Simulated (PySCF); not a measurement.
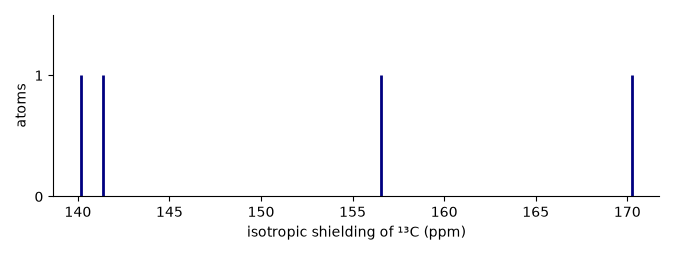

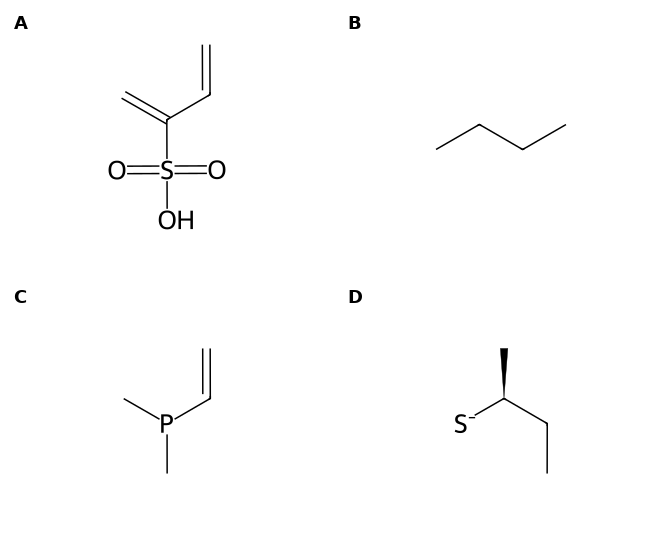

The sticks are computed shieldings of one of the molecules, for one fixed geometry (GFN2-xTB) with near-equal lines merged to their mean. Low shielding means a high chemical shift. Method: GIAO PBE0/pcSseg-1 NMR shielding, non-relativistic, gas phase (PySCF 2.14.0).

**Match the spectrum to a structure.**

D, `CC[C@H](C)[S-]`. Its 4 C atoms give lines at 140.2, 141.4, 156.5, 170.2 ppm.

Timing: 4 timed runs behind this (PBE0/pcSseg-1 NMR shielding; inputs of 14 atoms) took 7.9 to 22 s of wall time each, on one thread (processor not recorded).
